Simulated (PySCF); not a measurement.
**C5H10S: one change and its effect**

System: C5H10S, SMILES CC[C@@H]1C[C@@H]1S.
Method of the first run: TDDFT HF/def2-SVPD, vertical, gas phase, core orbitals frozen in the response (PySCF 2.14.0).

The geometry comes from this level: PBE0-D3(BJ)/def2-SVP. Text and figures count atoms from 1; the logs count them from 0 in places.

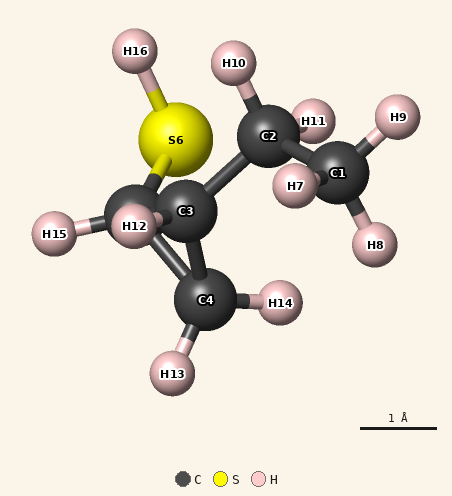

The structure as given in the input (ball-and-stick view, seen at a tilt; atoms are numbered from 1 in the order of the input).

The input, the first run:
```
{"job": {"kind": "uv", "xc": "HF", "basis": "def2-SVPD", "ip": true}, "charge": 0, "multiplicity": 1}
C      1.981258     0.939931     0.188421
C      0.470924     1.029632     0.030567
C     -0.241106    -0.185814     0.567083
C     -0.375278    -1.429223    -0.258891
C     -1.597996    -0.618340     0.072179
S     -2.429040     0.197569    -1.286575
H      2.270540     0.841019     1.247072
H      2.382014     0.063616    -0.345459
H      2.481427     1.835159    -0.211326
H      0.091910     1.926795     0.551673
H      0.203906     1.159696    -1.030131
H     -0.095944    -0.348635     1.642451
H     -0.267024    -2.409236     0.212875
H     -0.014479    -1.379158    -1.291202
H     -2.279101    -1.044380     0.815503
H     -2.821747     1.303046    -0.612258
```

The first line tells a small driver script what to run in PySCF; the rest is the geometry in Å.

Hardware: 1 CPU thread, shared host.

Output (the first run):
```
final grid: 121512 points
cycle   1  E = -592.3291927918  dE =  1.242e+00  |g| = 4.410e-01  |ddm| = 5.460e+00
cycle   2  E = -592.3975698626  dE = -6.838e-02  |g| = 1.726e-01  |ddm| = 1.096e+00
cycle   3  E = -592.4057062907  dE = -8.136e-03  |g| = 6.801e-02  |ddm| = 6.062e-01
cycle   4  E = -592.4073382810  dE = -1.632e-03  |g| = 1.055e-02  |ddm| = 1.797e-01
cycle   5  E = -592.4073842577  dE = -4.598e-05  |g| = 3.126e-03  |ddm| = 4.008e-02
cycle   6  E = -592.4073910792  dE = -6.822e-06  |g| = 9.210e-04  |ddm| = 1.516e-02
cycle   7  E = -592.4073917093  dE = -6.301e-07  |g| = 2.961e-04  |ddm| = 4.593e-03
cycle   8  E = -592.4073917703  dE = -6.103e-08  |g| = 8.858e-05  |ddm| = 1.384e-03
cycle   9  E = -592.4073917753  dE = -4.960e-09  |g| = 2.686e-05  |ddm| = 4.323e-04
cycle  10  E = -592.4073917758  dE = -4.624e-10  |g| = 8.309e-06  |ddm| = 1.205e-04
converged SCF energy = -592.4073917758

Static polarisability (au): isotropic 76.164, principal 66.470 74.353 87.671

Singlet excitations
state   eV       nm        f      main configurations
  1   6.1200    202.6   0.00218   H->L+4 0.29, H->L+1 0.22, H->L+7 0.10
  2   6.8638    180.6   0.03805   H->L 0.79
  3   7.9425    156.1   0.02330   H->L+1 0.53, H->L+4 0.18, H->L+2 0.13
  4   8.0683    153.7   0.06034   H->L+3 0.67, H->L+2 0.10, H->L+5 0.08
  5   8.7039    142.4   0.02459   H->L+2 0.33, H->L+6 0.17, H->L+3 0.10
  6   8.8654    139.9   0.04747   H-1->L+1 0.24, H-1->L+4 0.17
  7   8.9709    138.2   0.06060   H-1->L 0.22, H->L+8 0.12, H-1->L+1 0.10
  8   9.0631    136.8   0.04307   H-1->L 0.30, H->L+5 0.10
  9   9.2426    134.1   0.02461   H->L+6 0.26, H->L+5 0.10
 10   9.3199    133.0   0.02636   H-1->L+1 0.21, H-1->L+4 0.10

Triplet excitations (Tamm-Dancoff, eV): 5.5113 6.2389 7.2188 7.4285
Vertical ionisation energy (delta-SCF) = 8.0597 eV
```

For the second run the input was changed thus:
```diff
-"xc": "HF"
+"xc": "BHandHLYP"
```

How does the second run compare with the first run?

The total energies belong to different methods, so their difference says nothing on which is more stable or more accurate. The HOMO goes from −9.54 to −7.84 eV. The LUMO goes from 2.43 to 0.99 eV. The dipole moment goes from 1.71 to 1.61 D. The lowest excitation goes from 6.12 to 5.78 eV. The strongest computed line goes from 8.97 to 8.07 eV (the strongest in each run, whichever transition that is). The method changes from HF to BHandHLYP. The SCF takes 12 iterations against 10.

Output (the second run):
```
coarse grid: 13256 points
cycle   1  E = -594.2492063257  dE =  7.734e-01  |g| = 2.888e-01  |ddm| = 5.604e+00
cycle   2  E = -594.2700408231  dE = -2.083e-02  |g| = 1.817e-01  |ddm| = 9.042e-01
cycle   3  E = -594.2784619596  dE = -8.421e-03  |g| = 4.755e-02  |ddm| = 4.310e-01
cycle   4  E = -594.2790520254  dE = -5.901e-04  |g| = 1.333e-02  |ddm| = 1.164e-01
cycle   5  E = -594.2790993448  dE = -4.732e-05  |g| = 2.874e-03  |ddm| = 3.702e-02
cycle   6  E = -594.2791016170  dE = -2.272e-06  |g| = 8.443e-04  |ddm| = 8.759e-03
final grid: 121512 points
cycle   7  E = -594.3286997606  dE = -2.018e-05  |g| = 2.742e-03  |ddm| = 1.007e-01
cycle   8  E = -594.3287001565  dE = -3.959e-07  |g| = 2.551e-03  |ddm| = 1.285e-02
cycle   9  E = -594.3287018800  dE = -1.723e-06  |g| = 1.870e-04  |ddm| = 4.654e-03
cycle  10  E = -594.3287018878  dE = -7.796e-09  |g| = 1.287e-04  |ddm| = 9.178e-04
cycle  11  E = -594.3287018921  dE = -4.360e-09  |g| = 1.478e-05  |ddm| = 2.525e-04
cycle  12  E = -594.3287018922  dE = -7.344e-11  |g| = 5.225e-06  |ddm| = 6.368e-05
converged SCF energy = -594.3287018922

Static polarisability (au): isotropic 78.518, principal 68.128 76.505 90.920

Singlet excitations
state   eV       nm        f      main configurations
  1   5.7837    214.4   0.00405   H->L 0.34, H->L+1 0.26, H->L+3 0.22
  2   6.3325    195.8   0.03144   H->L 0.49, H->L+1 0.35
  3   7.1321    173.8   0.01810   H->L+3 0.54, H->L+1 0.29
  4   7.4161    167.2   0.02739   H->L+4 0.42, H->L+2 0.33, H->L+3 0.09
  5   7.6395    162.3   0.01070   H->L+2 0.45, H->L+4 0.34, H->L+5 0.10
  6   7.9927    155.1   0.02739   H-1->L 0.45, H-1->L+1 0.16, H->L+5 0.09
  7   8.0749    153.5   0.04644   H->L+5 0.29, H-1->L 0.24, H->L+6 0.14
  8   8.2009    151.2   0.03508   H-1->L+1 0.30, H-1->L+3 0.24, H-1->L 0.20
  9   8.3565    148.4   0.03228   H->L+6 0.35, H->L+7 0.21, H-2->L 0.09
 10   8.4338    147.0   0.01374   H->L+5 0.20, H->L+7 0.18, H->L+8 0.12

Triplet excitations (Tamm-Dancoff, eV): 5.3261 5.8876 6.9301 7.1389
Vertical ionisation energy (delta-SCF) = 8.8889 eV
```

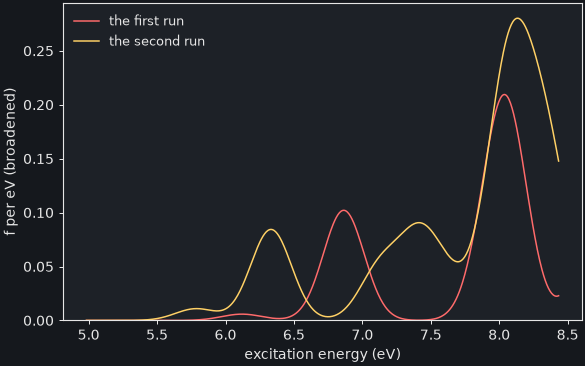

Absorption of the two runs from their computed states, each broadened by a Gaussian of 0.35 eV full width; the range ends where the shorter list of states ends.

The two runs side by side:

```tsv
quantity	the first run	the second run
outcome	converged	converged
total energy (hartree)	−592.407392	−594.328702
HOMO (eV)	−9.54	−7.84
LUMO (eV)	2.43	0.99
dipole moment (D)	1.71	1.61
lowest excitation (eV)	6.12	5.78
SCF iterations	10	12
strongest computed line (eV)	8.97	8.07
basis functions	207	207
wall time (shared host)	28 s	1.9 min
```
